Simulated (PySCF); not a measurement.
**Run report: C$_{5}$H$_{6}$F$_{2}$, core-level calculation**

C$_{5}$H$_{6}$F$_{2}$, computed with delta-SCF UKS B3LYP, pcX-2 on the ionised atom, pcseg-1 elsewhere, spin-free X2C (PySCF 2.14.0).

Figures and captions count atoms from 1; the log counts them from 0 in places.

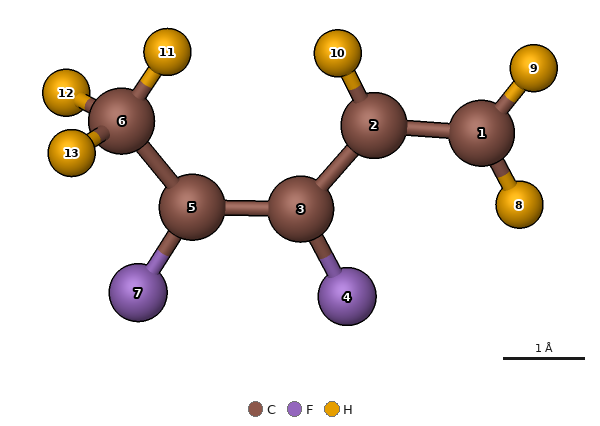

Fig. 1: The structure (ball-and-stick view, seen at a tilt; atoms are numbered from 1 in the order of the input).

**Input**
```
{"job": {"kind": "xps", "xc": "B3LYP"}, "charge": 0, "multiplicity": 1}
C     -2.350221     0.471466     0.800283
C     -1.066835     0.114256     0.656964
C     -0.303720     0.349281    -0.550957
F     -0.967488     0.956320    -1.539904
C      0.985001     0.022156    -0.767768
C      1.933736    -0.649354     0.149705
F      1.517243     0.325052    -1.953928
H     -2.892579     0.967379    -0.007636
H     -2.885468     0.275430     1.731088
H     -0.543359    -0.380824     1.478283
H      1.480870    -0.883942     1.119316
H      2.298040    -1.585666    -0.303281
H      2.811765    -0.005431     0.320347
```

The first line tells a small driver script what to run in PySCF; the rest is the geometry in Å.

Machine: 1 CPU thread, shared host.

Run as:
```bash
OMP_NUM_THREADS=1 python <driver script> task.json out
```

**What the program printed**
```
ground state, core basis on atom 0 (C), 159 functions
  cycle   1  E = -393.89343870  |g| = 6.17e-01
  cycle   2  E = -393.77806753  |g| = 9.82e-01
  cycle   3  E = -393.96453934  |g| = 1.43e-01
  cycle   4  E = -393.96909270  |g| = 5.79e-02
  cycle   5  E = -393.96987650  |g| = 1.89e-02
  cycle   6  E = -393.96995374  |g| = 5.09e-03
  cycle   7  E = -393.96995927  |g| = 1.46e-03
  cycle   8  E = -393.96995950  |g| = 3.73e-04
  E(ground) = -393.97015130 Eh
hole in C 1s of atom 0
  cycle   1  E = -382.72032025  |g| = 1.51e+00
  cycle   2  E = -381.79057650  |g| = 1.93e+00
[... 101 cycles left out ...]
  cycle   2  E = -366.82492677  |g| = 2.42e+00
  cycle   3  E = -367.93463473  |g| = 1.01e+00
  cycle   4  E = -368.42676512  |g| = 5.13e-01
  cycle   5  E = -368.55686639  |g| = 1.36e-01
  cycle   6  E = -368.56124955  |g| = 1.00e-01
  cycle   7  E = -368.56613649  |g| = 1.20e-02
  cycle   8  E = -368.56619510  |g| = 5.23e-03
  cycle   9  E = -368.56620913  |g| = 1.18e-03
  cycle  10  E = -368.56621031  |g| = 6.25e-04
  cycle  11  E = -368.56621077  |g| = 2.72e-04
  E(ion) = -368.56666226 Eh   <S^2> = 0.7547   hole on atom = 1.000   binding energy = 692.630 eV
```

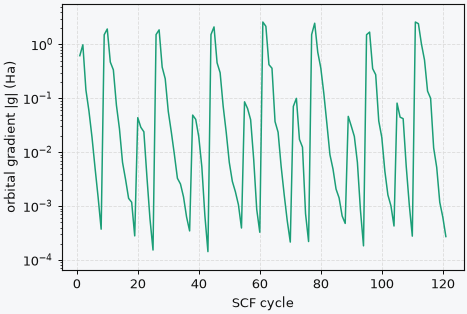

Fig. 2: Convergence of the self-consistent field: orbital gradient |g| against the SCF cycle. All cycles printed in the log are drawn one after another.

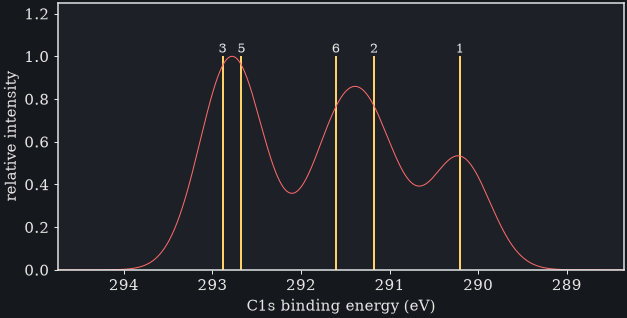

Fig. 3: C1s binding energies by ΔSCF of the atoms computed, labelled by atom number, with a Gaussian envelope of 0.8 eV full width. They run from 290.21 eV (atom 1) to 292.89 eV (atom 3).

**Results in brief**

```csv
quantity,value
outcome,converged
wall time,64 s
peak memory,0.63 GiB
```

Hardware used: one thread of Arm Neoverse V2. The machine was shared with other jobs.
